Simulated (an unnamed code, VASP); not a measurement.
**CdSe (CdSe(110)) in two plane-wave programs**

Aim: how closely do two programs agree when they are given the same cell, functional and k mesh? Of the first pair: The structure shown is the end of the VASP relaxation below. Valence electrons are named where the data sets of a main pair hold unlike numbers.

Program: the unnamed code. Level of theory: plane waves, with VASP 6.6.1 beside it; single point at PBE and band structure at PBE. Results are calculated unless marked as measured.

**1. Set-up**

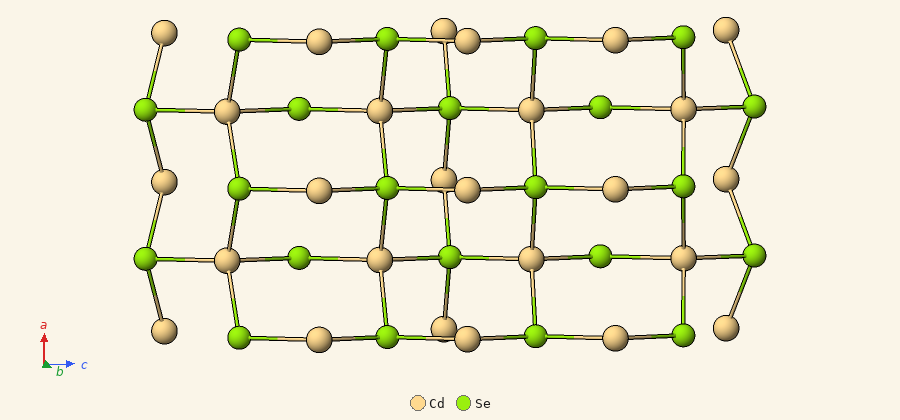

The cell as given, from the side, with the c axis across the page (cadmium orange, selenium green). 2×1×1 cells are drawn. Some periodic images of atoms are drawn too.

The cell holds 18 atoms: 9 Cd and 9 Se. Its edges and angles: a = 4.381 Å, b = 6.195 Å, c = 33.522 Å, α = 90.0°, β = 90.0°, γ = 90.0°. It derives from CdSe. As first built, before any earlier steps moved the atoms (in the runner's words): 9 layers, cut at this functional's lattice. Vacuum lies along c.

**2. VASP: relaxation, PBE**

This run makes the geometry at which the two programs are then compared.

Lines of VASP's logs that name or quote its potential files are left out.

Contents of INCAR:

```
SYSTEM = CdSe
PREC = Normal
ENCUT = 320
EDIFF = 1E-05
NELM = 120
ISMEAR = 0
SIGMA = 0.03
LREAL = Auto
ALGO = Fast
GGA = PE
NBANDS = 100
LORBIT = 11
LWAVE = .FALSE.
LCHARG = .FALSE.
KPAR = 2
NCORE = 2
IBRION = 2
NSW = 60
ISIF = 2
EDIFFG = -0.03
POTIM = 0.4
MAXMIX = 40
IDIPOL = 3
LDIPOL = .TRUE.
DIPOL = 0.5 0.5 0.5
```

Contents of POSCAR:

```
CdSe
1.0
    4.3805363187      0.0000000000      0.0000000000
    0.0000000000      6.1950138724      0.0000000000
    0.0000000000      0.0000000000     33.5221452749
Cd Se
9 9
Direct
    0.0000000000      0.0000000000      0.2386482100
    0.5000000000      0.5000000000      0.3039861600
    0.0000000000      0.0000000000      0.3693241100
    0.5000000000      0.5000000000      0.4346620500
    0.0000000000      0.0000000000      0.5000000000
    0.5000000000      0.5000000000      0.5653379500
    0.0000000000      0.0000000000      0.6306758900
    0.5000000000      0.5000000000      0.6960138400
    0.0000000000      0.0000000000      0.7613517900
    0.0000000000      0.7500000000      0.3039861600
    0.5000000000      0.2500000000      0.2386482100
    0.0000000000      0.7500000000      0.4346620500
    0.5000000000      0.2500000000      0.3693241100
    0.0000000000      0.7500000000      0.5653379500
    0.5000000000      0.2500000000      0.5000000000
    0.0000000000      0.7500000000      0.6960138400
    0.5000000000      0.2500000000      0.6306758900
    0.5000000000      0.2500000000      0.7613517900
```

Contents of KPOINTS:

```
Automatic mesh
0
Gamma
6 4 1
0 0 0
```

PAW data sets: Cd and Se (PBE family, release 64).

On the command line:

```bash
$ mpirun -np 4 vasp_std
```

Numbers of over 12 decimals in the logs are rounded to 6 here.

The log of the run:

```text
[banner, memory and clock lines left out]
running    4 mpi-ranks, on    1 nodes
 distrk:  each k-point on    2 cores,    2 groups
 distr:  one band on    2 cores,    1 groups

 POSCAR found type information on POSCAR CdSe
 POSCAR found :  2 types and      18 ions
 LDA part: xc-table for (Slater+PW92), standard interpolation
 POSCAR, INCAR and KPOINTS ok, starting setup
 FFT: planning ... GRIDC
 FFT: planning ... GRID_SOFT
 FFT: planning ... GRID
 WAVECAR not read
 entering main loop
       N       E                     dE             d eps       ncg     rms          rms(c)
DAV:   1     0.934767752611E+03    0.93477E+03   -0.54665E+04  2552   0.920E+02
DAV:   2     0.258068104450E+02   -0.90896E+03   -0.88242E+03  2772   0.269E+02
DAV:   3    -0.498257266673E+02   -0.75633E+02   -0.74818E+02  2716   0.720E+01
DAV:   4    -0.519254121815E+02   -0.20997E+01   -0.20899E+01  2728   0.112E+01
DAV:   5    -0.519762908665E+02   -0.50879E-01   -0.50832E-01  2744   0.155E+00    0.170E+01
RMM:   6    -0.479971210398E+02    0.39792E+01   -0.78050E+00  2400   0.681E+00    0.140E+01
RMM:   7    -0.478179006600E+02    0.17922E+00   -0.44421E+00  2400   0.392E+00    0.310E+00
RMM:   8    -0.477300216481E+02    0.87879E-01   -0.31831E-01  2400   0.122E+00    0.150E+00
RMM:   9    -0.477338815999E+02   -0.38600E-02   -0.10813E-01  2400   0.723E-01    0.666E-01
RMM:  10    -0.477322771161E+02    0.16045E-02   -0.11024E-02  2412   0.352E-01    0.168E-01
RMM:  11    -0.477343376808E+02   -0.20606E-02   -0.36042E-03  2402   0.139E-01    0.109E-01
RMM:  12    -0.477343334432E+02    0.42375E-05   -0.69607E-04  2410   0.551E-02    0.276E-02
RMM:  13    -0.477346607547E+02   -0.32731E-03   -0.26508E-04  2048   0.311E-02    0.174E-02
RMM:  14    -0.477348032672E+02   -0.14251E-03   -0.11370E-04  1828   0.223E-02    0.668E-03
RMM:  15    -0.477348756752E+02   -0.72408E-04   -0.15246E-05  1513   0.738E-03    0.526E-03
RMM:  16    -0.477349314139E+02   -0.55739E-04   -0.10137E-05  1480   0.545E-03    0.263E-03
RMM:  17    -0.477349488387E+02   -0.17425E-04   -0.21347E-06   843   0.295E-03    0.127E-03
RMM:  18    -0.477349609834E+02   -0.12145E-04   -0.38674E-06  1325   0.403E-03    0.227E-03
RMM:  19    -0.477349637334E+02   -0.27500E-05   -0.32175E-07   529   0.183E-03
   1 F= -.47734964E+02 E0= -.47734964E+02  d E =-.477350E+02
[... from here on, the cycles between the ionic steps are left out ...]
   2 F= -.47880127E+02 E0= -.47880127E+02  d E =-.145163E+00
   3 F= -.48143849E+02 E0= -.48143849E+02  d E =-.408886E+00
   9 F= -.48527739E+02 E0= -.48527739E+02  d E =-.256104E-01
  10 F= -.48535558E+02 E0= -.48535558E+02  d E =-.781902E-02
  11 F= -.48538075E+02 E0= -.48538075E+02  d E =-.103360E-01
  12 F= -.48543712E+02 E0= -.48543712E+02  d E =-.563694E-02
  13 F= -.48545004E+02 E0= -.48545004E+02  d E =-.692928E-02
  14 F= -.48545197E+02 E0= -.48545197E+02  d E =-.712246E-02
  15 F= -.48545438E+02 E0= -.48545438E+02  d E =-.736338E-02
  16 F= -.48545613E+02 E0= -.48545613E+02  d E =-.753853E-02
  17 F= -.48547673E+02 E0= -.48547673E+02  d E =-.205924E-02
  18 F= -.48547682E+02 E0= -.48547682E+02  d E =-.206841E-02
 curvature:  -4.88 expect dE=-0.190E-02 dE for cont linesearch -0.211E-06
 trial: gam= 0.31377 g(F)=  0.389E-03 g(S)=  0.000E+00 ort = 0.927E-05 (trialstep = 0.435E+01)
 search vector abs. value=  0.590E-03
 bond charge predicted
       N       E                     dE             d eps       ncg     rms          rms(c)
DAV:   1    -0.485471447964E+02    0.53374E-03   -0.26980E+00  2424   0.484E+00    0.231E-01
RMM:   2    -0.485485193751E+02   -0.13746E-02   -0.25277E-02  2400   0.514E-01    0.331E-01
RMM:   3    -0.485490599011E+02   -0.54053E-03   -0.28724E-03  2400   0.181E-01    0.192E-01
RMM:   4    -0.485491063327E+02   -0.46432E-04   -0.15126E-03  2400   0.112E-01    0.448E-02
RMM:   5    -0.485491290110E+02   -0.22678E-04   -0.14245E-04  2397   0.377E-02    0.369E-02
RMM:   6    -0.485491120903E+02    0.16921E-04   -0.37570E-05  1727   0.178E-02    0.358E-02
RMM:   7    -0.485490484611E+02    0.63629E-04   -0.11996E-05  1480   0.850E-03    0.230E-02
RMM:   8    -0.485490897711E+02   -0.41310E-04   -0.59351E-06  1441   0.626E-03    0.151E-02
RMM:   9    -0.485491315064E+02   -0.41735E-04   -0.72481E-06  1446   0.634E-03    0.701E-03
RMM:  10    -0.485491422065E+02   -0.10700E-04   -0.17864E-06  1114   0.305E-03    0.542E-03
RMM:  11    -0.485491442225E+02   -0.20160E-05   -0.10719E-06  1099   0.289E-03
  19 F= -.48549144E+02 E0= -.48549144E+02  d E =-.146248E-02
 trial-energy change:   -0.001462  1 .order   -0.001417   -0.001703   -0.001132
 step:   8.7537(harm= 12.9494)  dis= 0.01517  next Energy=   -48.549765 (dE=-0.208E-02)
 reached required accuracy - stopping structural energy minimisation
```

Hardware: 4 MPI ranks of AMD EPYC 7R43 (Zen 3), shared host.

From OUTCAR (step 2):

```text
ion  position               nearest neighbor table
   1  0.000  0.000  0.239-  11 2.68  11 2.68  10 2.68
   2  0.500  0.500  0.304-  10 2.68  10 2.68  13 2.68  11 2.68
   3  0.000  0.000  0.369-  12 2.68  13 2.68  13 2.68  10 2.68
   4  0.500  0.500  0.435-  13 2.68  12 2.68  12 2.68  15 2.68
   5  0.000  0.000  0.500-  15 2.68  15 2.68  12 2.68  14 2.68
   6  0.500  0.500  0.565-  17 2.68  14 2.68  14 2.68  15 2.68
   7  0.000  0.000  0.631-  14 2.68  17 2.68  17 2.68  16 2.68
   8  0.500  0.500  0.696-  16 2.68  16 2.68  18 2.68  17 2.68
   9  0.000  0.000  0.761-  18 2.68  18 2.68  16 2.68
  10  0.000  0.750  0.304-   2 2.68   2 2.68   3 2.68   1 2.68
  11  0.500  0.250  0.239-   1 2.68   1 2.68   2 2.68
  12  0.000  0.750  0.435-   3 2.68   4 2.68   4 2.68   5 2.68
  13  0.500  0.250  0.369-   4 2.68   3 2.68   3 2.68   2 2.68
  14  0.000  0.750  0.565-   7 2.68   6 2.68   6 2.68   5 2.68
  15  0.500  0.250  0.500-   5 2.68   5 2.68   6 2.68   4 2.68
  16  0.000  0.750  0.696-   8 2.68   8 2.68   9 2.68   7 2.68
  17  0.500  0.250  0.631-   6 2.68   7 2.68   7 2.68   8 2.68
  18  0.500  0.250  0.761-   9 2.68   9 2.68   8 2.68

  LATTYP: Found a simple orthorhombic cell.
 ALAT       =     4.3805363187
 B/A-ratio  =     1.4142135624
 C/A-ratio  =     7.6525207956

 Subroutine GETGRP returns: Found  4 space group operations
 (whereof  4 operations were pure point group operations)

The static configuration has the point symmetry C_2v.

 Found     12 irreducible k-points:

   k-points           NKPTS =     12   k-points in BZ     NKDIM =     12   number of bands    NBANDS=    100

   dimension x,y,z NGX =    20 NGY =   28 NGZ =  150
   dimension x,y,z NGXF=    40 NGYF=   56 NGZF=  300

   ENCUT  =  320.0 eV  23.52 Ry    4.85 a.u.   6.39  9.04 48.89*2*pi/ulx,y,z

   NELECT =     162.0000    total number of electrons

 k-points in reciprocal lattice and weights: Automatic mesh
   0.00000000  0.00000000  0.00000000       0.042
   0.16666667  0.00000000  0.00000000       0.083
   0.33333333  0.00000000  0.00000000       0.083
   0.50000000  0.00000000  0.00000000       0.042
   0.00000000  0.25000000  0.00000000       0.083
   0.16666667  0.25000000  0.00000000       0.167
   0.33333333  0.25000000  0.00000000       0.167
   0.50000000  0.25000000  0.00000000       0.083
   0.00000000  0.50000000  0.00000000       0.042
   0.16666667  0.50000000  0.00000000       0.083
   0.33333333  0.50000000  0.00000000       0.083
   0.50000000  0.50000000  0.00000000       0.042

 dipolmoment           0.000000      0.000000     -0.000000 electrons x Angstroem

 average (electrostatic) potential at core
       1 -42.9436       2 -42.7997       3 -42.8238       4 -42.8138       5 -42.8051
       6 -42.8138       7 -42.8238       8 -42.7997       9 -42.9436      10 -59.3625
      11 -59.0819      12 -59.3033      13 -59.2858      14 -59.3033      15 -59.2855
      16 -59.3625      17 -59.2858      18 -59.0819

 E-fermi :  -1.8737

 k-point     1 :       0.0000    0.0000    0.0000
  band No.  band energies     occupation
    ...
     77      -2.1883      2.00000
     78      -2.1751      2.00000
     79      -2.1215      2.00000
     80      -2.0748      2.00000
     81      -2.0235      2.00000
     82      -1.1295      0.00000
     83      -0.4767      0.00000
     84       0.1547      0.00000
     85       0.7453      0.00000
     86       1.1944      0.00000
    ...

 k-point     2 :       0.1667    0.0000    0.0000
  band No.  band energies     occupation
    ...
     77      -2.6875      2.00000
     78      -2.5195      2.00000
     79      -2.4989      2.00000
     80      -2.3350      2.00000
     81      -2.2373      2.00000
     82      -0.2296      0.00000
     83       0.2018      0.00000
     84       0.7123      0.00000
     85       1.2127      0.00000
     86       1.4254      0.00000
    ...

 k-point     3 :       0.3333    0.0000    0.0000
  band No.  band energies     occupation
    ...
     77      -3.0833      2.00000
     78      -2.9977      2.00000
     79      -2.8742      2.00000
     80      -2.6795      2.00000
     81      -2.4449      2.00000
     82       0.7670      0.00000
     83       0.9299      0.00000
     84       1.1091      0.00000
     85       1.3527      0.00000
     86       1.4501      0.00000
    ...

  Total       -0.8932598     -0.4277958     -0.5146194      0.0000000      0.0000000      0.0000000
  in kB       -1.5732110     -0.7534349     -0.9063488      0.0000000      0.0000000      0.0000000
  external PRESSURE =      -1.0776649 kB  Pullay stress =       0.0000000 kB

  energy-cutoff  :      320.00
  volume of cell :      909.71
      direct lattice vectors                 reciprocal lattice vectors
     4.380536319  0.000000000  0.000000000     0.228282550  0.000000000  0.000000000
     0.000000000  6.195013872  0.000000000     0.000000000  0.161420139  0.000000000
     0.000000000  0.000000000 33.522145275     0.000000000  0.000000000  0.029831026

 POSITION                                       TOTAL-FORCE (eV/Angst)
 -----------------------------------------------------------------------------------
      0.00000      0.32676      8.46454         0.000000      0.022296      0.004303
      2.19027      2.99276     10.01943         0.000000      0.004491     -0.001235
      0.00000      6.14980     12.38574         0.000000     -0.001895      0.014573
      2.19027      3.05670     14.52283         0.000000     -0.013669      0.010529
      0.00000      6.18226     16.76107         0.000000     -0.007453      0.000000
      2.19027      3.05670     18.99932         0.000000     -0.013669     -0.010529
      0.00000      6.14980     21.13641         0.000000     -0.001895     -0.014573
      2.19027      2.99276     23.50272        -0.000000      0.004491      0.001235
      0.00000      0.32676     25.05761         0.000000      0.022296     -0.004303
      0.00000      4.55423     10.20167        -0.000000     -0.002154      0.005505
      2.19027      1.57552      7.76928         0.000000      0.013502     -0.015646
      0.00000      4.61507     14.57083         0.000000     -0.015393      0.012799
      2.19027      1.51741     12.31214         0.000000      0.011000      0.011980
      0.00000      4.61507     18.95131         0.000000     -0.015393     -0.012799
      2.19027      1.54509     16.76107         0.000000     -0.028903      0.000000
      0.00000      4.55423     23.32048         0.000000     -0.002154     -0.005505
      2.19027      1.51741     21.21001         0.000000      0.011000     -0.011980
      2.19027      1.57552     25.75287        -0.000000      0.013502      0.015646
 -----------------------------------------------------------------------------------
    total drift:                               -0.000000     -0.008764     -0.000033

  FREE ENERGIE OF THE ION-ELECTRON SYSTEM (eV)
  ---------------------------------------------------
  free  energy   TOTEN  =       -48.5491442225 eV

  energy  without entropy=      -48.5491442225  energy(sigma->0) =      -48.54914422

 reached required accuracy - stopping structural energy minimisation

 vacuum level on the upper side and lower side of the slab         3.482         3.482

 total charge
# of ion       s       p       d       tot
------------------------------------------
    1        0.479   0.263   9.519  10.261
    2        0.439   0.284   9.527  10.250
    3        0.438   0.284   9.528  10.249
    4        0.436   0.279   9.529  10.244
    5        0.437   0.281   9.529  10.247
    6        0.436   0.279   9.529  10.244
    7        0.438   0.284   9.528  10.249
    8        0.439   0.284   9.527  10.250
    9        0.479   0.263   9.519  10.261
   10        1.447   2.365   0.019   3.831
   11        1.462   2.320   0.018   3.800
   12        1.446   2.365   0.019   3.829
   13        1.447   2.358   0.018   3.823
   14        1.446   2.365   0.019   3.829
   15        1.447   2.360   0.018   3.825
   16        1.447   2.365   0.019   3.831
   17        1.447   2.358   0.018   3.823
   18        1.462   2.320   0.018   3.800
--------------------------------------------------
tot         17.072  23.676  85.900 126.648

[... 3 further parts left out ...]
```

CONTCAR:

```
CdSe
   1.00000000000000
     4.3805363186999999    0.0000000000000000    0.0000000000000000
     0.0000000000000000    6.1950138723999997    0.0000000000000000
     0.0000000000000000    0.0000000000000000   33.5221452748999980
  Cd              Se
     9     9
Direct
     0.0000000000000000    0.0527462922264028    0.2525058832472949
     0.5000000000000000    0.4830919786295439    0.2988898396570877
     0.0000000000000000    0.9927019529921853    0.3694792592205082
     0.5000000000000000    0.4934131944071111    0.4332308154368861
     0.0000000000000000    0.9979419790801644    0.5000000000000000
     0.5000000000000000    0.4934131944071111    0.5667691845631139
     0.0000000000000000    0.9927019529921853    0.6305207407794917
     0.5000000000000000    0.4830919786295439    0.7011101603429125
     0.0000000000000000    0.0527462922264028    0.7474941167527048
     0.0000000000000000    0.7351438091232554    0.3043262732008818
     0.5000000000000000    0.2543214553071940    0.2317655529314161
     0.0000000000000000    0.7449645605108132    0.4346629573086102
     0.5000000000000000    0.2449410875918455    0.3672837530471703
     0.0000000000000000    0.7449645605108132    0.5653370426913900
     0.5000000000000000    0.2494093593431331    0.5000000000000000
     0.0000000000000000    0.7351438091232554    0.6956737267991182
     0.5000000000000000    0.2449410875918455    0.6327162469528297
     0.5000000000000000    0.2543214553071940    0.7682344470685839
```

The run keeps the 4 symmetry operations of its start, so it cannot find a distortion of lower symmetry.

(Part 1 of 3 ends here.)

[Lines on the potential files, build, host, timing and source positions are cut from VASP's logs without a mark.]

[Logs are printed without paths, hosts, clocks, repeated set-up lines and the standing remarks that a program may print on its own settings, such as how far it seeks lower states.]

[Hosts, paths, dates, database ids (printed as entryN), source tags and the programs' standing remarks are cut or masked in the printed files.]
